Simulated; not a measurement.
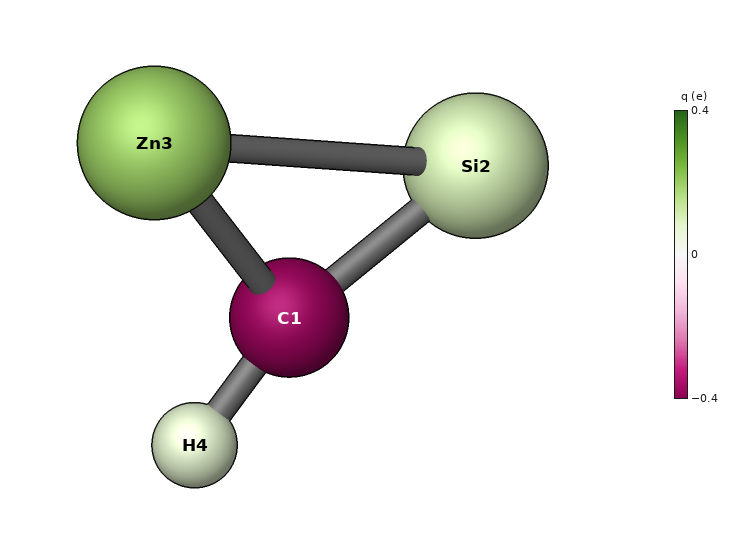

Atoms are coloured by their Mulliken charges. The species is neutral and a spin doublet. The computed structure is the end point of a PBE-D4/def2-SVP optimisation. No frequency run is at hand to confirm it as a minimum. Level of theory: UKS PBE-D4/def2-SVP.

Give the Mulliken charges atom by atom.

```csv
atom,value (e)
C1,−0.38
Si2,0.11
Zn3,0.19
H4,0.08
```

Mulliken values depend strongly on the basis set and can even reverse the polarity of a bond.

Run time: the run behind this (4 atoms in its input) needed 13 s of wall time on 2 threads of Arm Neoverse V2. The host was shared with other jobs. The program was a development build.
